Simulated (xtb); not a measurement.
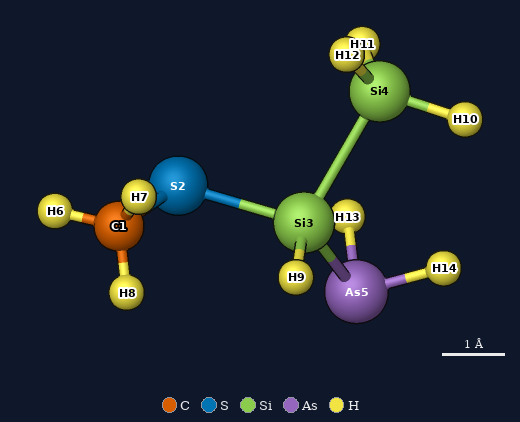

**Figure 1.** The structure as given in the input (ball-and-stick view, seen at a tilt; atoms are numbered from 1 in the order of the input). Bond lengths as drawn: As–H 1.50 Å, As–Si 2.39 Å, C–H 1.08 to 1.09 Å, C–S 1.81 Å, H–Si 1.46 to 1.47 Å, Si–Si 2.47 Å and S–Si 2.16 Å.

Frequency calculation, with input and output: CH9AsSSi2 (charge +1) (part 1 of 2)

System: CH9AsSSi2, charge +1, multiplicity 2.
Method: GFN2-xTB (xtb 6.7.1).

The geometry was optimised with GFN2-xTB.

Input (mol.coord)
```
$coord
     -3.659964866391      3.285780196454      2.101016402620  c
     -0.478157401314      2.060217215590      2.439617529631  s
      0.313259899679      0.205186462612     -1.115051797097  si
      0.889437395078     -4.291511337241      0.006273890734  si
      4.215204196329      1.819938538843     -2.720959955065  as
     -4.072454284875      4.309218071029      3.830474854616  h
     -4.976064625887      1.728645869763      1.882526268091  h
     -3.754318891794      4.554466727483      0.493294107572  h
     -1.866841541257      0.891346018463     -2.692935316637  h
      1.698410251769     -5.395035804978     -2.393186958749  h
      2.836384426757     -4.290547576918      1.965182888782  h
     -1.580566930637     -5.165698642493      0.870370058480  h
      5.683974929433      0.847579961417     -0.509092217974  h
      4.751716340371     -0.559604597285     -4.157529755005  h
$end
```

File input.inp
```
$hess
   sccacc=0.05
$end
```

Launched with:
```bash
xtb --gfn 2 -c 1 -u 1 --hess --input input.inp -- mol.coord > run.log
```

Log
```
* xtb version 6.7.1
   ID    Z sym.   atoms
    1    6 c      1
    2   16 s      2
    3   14 si     3, 4
    4   33 as     5
    5    1 h      6-14

           -------------------------------------------------
          |                Calculation Setup                |
           -------------------------------------------------

          program call               : xtb --gfn 2 -c 1 -u 1 --hess --input input.inp -- mol.coord
          coordinate file            : mol.coord
          omp threads                :                     1

           -------------------------------------------------
          |                 G F N 2 - x T B                 |
           -------------------------------------------------

      * Hamiltonian:
        H0-scaling (s, p, d)           1.850000    2.230000    2.230000
        zeta-weighting                 0.500000
      * Dispersion:
        s8                             2.700000
        a1                             0.520000
        a2                             5.000000
        s9                             5.000000
      * Repulsion:
        kExp                           1.500000    1.000000
        rExp                           1.000000
      * Coulomb:
        alpha                          2.000000
        third order                    shell-resolved
        anisotropic                    true
        a3                             3.000000
        a5                             4.000000
        cn-shift                       1.200000
        cn-exp                         4.000000
        max-rad                        5.000000

          ...................................................
          :                      SETUP                      :
          :.................................................:
          :  # basis functions                  53          :
          :  # atomic orbitals                  49          :
          :  # shells                           23          :
          :  # electrons                        31          :
          :  max. iterations                   250          :
          :  Hamiltonian                  GFN2-xTB          :
          :  restarted?                      false          :
          :  GBSA solvation                  false          :
          :  PC potential                    false          :
          :  electronic temp.          300.0000000     K    :
          :  accuracy                    1.0000000          :
          :  -> integral cutoff          0.2500000E+02      :
          :  -> integral neglect         0.1000000E-07      :
          :  -> SCF convergence          0.1000000E-05 Eh   :
          :  -> wf. convergence          0.1000000E-03 e    :
          :  Broyden damping             0.4000000          :
          :  net charge                          1          :
          :  unpaired electrons                  1          :
          ...................................................

 iter      E             dE          RMSdq      gap      omega  full diag
   1    -15.2517292 -0.152517E+02  0.968E+00    3.44       0.0  T
   2    -15.3487075 -0.969783E-01  0.622E+00    2.37       1.0  T
   3    -15.4611452 -0.112438E+00  0.363E+00    3.40       1.0  T
   4    -15.4676108 -0.646565E-02  0.230E+00    3.13       1.0  T
   5    -15.4899482 -0.223373E-01  0.108E+00    3.33       1.0  T
   6    -15.4900339 -0.857341E-04  0.461E-01    3.33       1.0  T
   7    -15.4903878 -0.353885E-03  0.290E-01    3.32       1.0  T
   8    -15.4904534 -0.656148E-04  0.206E-01    3.31       1.0  T
   9    -15.4904956 -0.422185E-04  0.916E-02    3.31       1.0  T
  10    -15.4905159 -0.202374E-04  0.452E-02    3.31       1.0  T
  11    -15.4905166 -0.741915E-06  0.258E-02    3.31       1.0  T
  12    -15.4905185 -0.185532E-05  0.102E-02    3.31       2.6  T
  13    -15.4905186 -0.147314E-06  0.399E-03    3.31       6.7  T
  14    -15.4905186 -0.112593E-07  0.181E-03    3.31      14.7  T
  15    -15.4905186 -0.752844E-08  0.108E-03    3.31      24.7  T
  16    -15.4905186 -0.225196E-08  0.336E-04    3.31      79.5  T
  17    -15.4905186  0.988543E-11  0.182E-04    3.31     146.6  T

   *** convergence criteria satisfied after 17 iterations ***

         #    Occupation            Energy/Eh            Energy/eV
      -------------------------------------------------------------
         1        2.0000           -0.9494223             -25.8351
       ...           ...                  ...                  ...
        10        2.0000           -0.6033405             -16.4177
        11        2.0000           -0.6014458             -16.3662
        12        2.0000           -0.5872244             -15.9792
        13        2.0000           -0.5796156             -15.7721
        14        2.0000           -0.5558110             -15.1244
        15        2.0000           -0.5463104             -14.8659
        16        1.0000           -0.5158645             -14.0374 (HOMO)
        17                         -0.3943084             -10.7297 (LUMO)
        18                         -0.3849517             -10.4751
        19                         -0.3786681             -10.3041
        20                         -0.3607933              -9.8177
        21                         -0.3572119              -9.7202
       ...                                ...                  ...
        49                          1.0679267              29.0598
      -------------------------------------------------------------
                  HL-Gap            0.1215561 Eh            3.3077 eV
             Fermi-level           -0.4930869 Eh          -13.4176 eV

 SCC (total)                   0 d,  0 h,  0 min,  0.017 sec
 SCC setup                      ...        0 min,  0.000 sec (  0.870%)
 Dispersion                     ...        0 min,  0.000 sec (  0.722%)
 classical contributions        ...        0 min,  0.000 sec (  0.186%)
 integral evaluation            ...        0 min,  0.002 sec ( 13.316%)
 iterations                     ...        0 min,  0.009 sec ( 55.764%)
 molecular gradient             ...        0 min,  0.005 sec ( 27.811%)
 printout                       ...        0 min,  0.000 sec (  1.258%)

         :::::::::::::::::::::::::::::::::::::::::::::::::::::
         ::                     SUMMARY                     ::
         :::::::::::::::::::::::::::::::::::::::::::::::::::::
         :: total energy             -15.369825850523 Eh    ::
         :: gradient norm              0.000088450121 Eh/a0 ::
         :: HOMO-LUMO gap              3.307710997927 eV    ::
         ::.................................................::
         :: SCC energy               -15.490479634114 Eh    ::
         :: -> isotropic ES            0.100310250766 Eh    ::
         :: -> anisotropic ES         -0.007052442755 Eh    ::
         :: -> anisotropic XC          0.004989699427 Eh    ::
         :: -> dispersion             -0.010511949183 Eh    ::
         :: repulsion energy           0.120653783592 Eh    ::
         :: add. restraining           0.000000000000 Eh    ::
         :: total charge               1.000000000005 e     ::
         :::::::::::::::::::::::::::::::::::::::::::::::::::::

           -------------------------------------------------
          |                Numerical Hessian                |
           -------------------------------------------------
step length          :   0.00500
SCC accuracy         :   0.05000
Hessian scale factor :   1.00000
frozen atoms in %    :   0.00000    0
RMS gradient         :   0.00009
estimated CPU  time      0.02 min

writing file <hessian>.

 projected vibrational frequencies (cm⁻¹)
eigval :       -0.00    -0.00     0.00     0.00     0.00     0.00
eigval :       34.42    49.82    62.12    65.49    77.80    87.08
eigval :       93.79   173.33   268.39   289.48   372.45   400.89
eigval :      418.85   470.40   571.67   602.14   639.78   701.54
eigval :      713.76   719.87   724.19   925.21   950.62   989.63
eigval :     1316.39  1415.62  1429.10  1961.23  1973.13  2186.29
eigval :     2275.61  2295.75  2306.23  3040.26  3051.27  3060.17
           -------------------------------------------------
          |                Property Printout                |
           -------------------------------------------------

    * Orbital Energies and Occupations

         #    Occupation            Energy/Eh            Energy/eV
      -------------------------------------------------------------
         1        2.0000           -0.9494222             -25.8351
       ...           ...                  ...                  ...
         4        2.0000           -0.7602884             -20.6885
         5        2.0000           -0.7440351             -20.2462
         6        2.0000           -0.6431636             -17.5014
         7        2.0000           -0.6382550             -17.3678
         8        2.0000           -0.6289434             -17.1144
         9        2.0000           -0.6062835             -16.4978
        10        2.0000           -0.6033407             -16.4177
        11        2.0000           -0.6014457             -16.3662
        12        2.0000           -0.5872234             -15.9792
        13        2.0000           -0.5796154             -15.7721
        14        2.0000           -0.5558108             -15.1244
        15        2.0000           -0.5463104             -14.8659
        16        1.0000           -0.5158643             -14.0374 (HOMO)
        17                         -0.3943082             -10.7297 (LUMO)
        18                         -0.3849515             -10.4751
        19                         -0.3786680             -10.3041
        20                         -0.3607935              -9.8177
        21                         -0.3572120              -9.7202
        22                         -0.3459773              -9.4145
        23                         -0.3275574              -8.9133
        24                         -0.3183332              -8.6623
        25                         -0.2905003              -7.9049
        26                         -0.2750202              -7.4837
        27                         -0.2455571              -6.6819
       ...                                ...                  ...
        49                          1.0679272              29.0598
      -------------------------------------------------------------
                  HL-Gap            0.1215560 Eh            3.3077 eV
             Fermi-level           -0.4930868 Eh          -13.4176 eV

     #   Z          covCN         q      C6AA      α(0)
     1   6 c        3.745    -0.074    21.990     6.689
     2  16 s        1.845    -0.161   147.852    20.466
     3  14 si       3.564     0.437   100.308    19.273
     4  14 si       3.616     0.449    99.140    19.111
     5  33 as       2.860     0.136   210.390    26.584
     6   1 h        0.925     0.104     1.748     2.068
     7   1 h        0.925     0.081     1.966     2.193
     8   1 h        0.925     0.083     1.946     2.181
     9   1 h        0.917    -0.023     3.492     2.923
    10   1 h        0.919    -0.030     3.631     2.980
    11   1 h        0.919    -0.012     3.269     2.828
    12   1 h        0.919    -0.013     3.296     2.840
    13   1 h        0.972     0.019     2.736     2.585
    14   1 h        0.972     0.003     2.996     2.705

 Mol. C6AA /au·bohr⁶  :       4346.217685
 Mol. C8AA /au·bohr⁸  :     208443.480989
 Mol. α(0) /au        :        115.424829

Wiberg/Mayer (AO) data.
largest (>0.10) Wiberg bond orders for each atom

 ---------------------------------------------------------------------------
     #   Z sym  total        # sym  WBO       # sym  WBO       # sym  WBO
```

Cost: the xtb run behind this (14 atoms in its input) needed 1.2 s (wall time) on one thread of Intel Xeon at 2.7 GHz. The host was shared with other jobs.
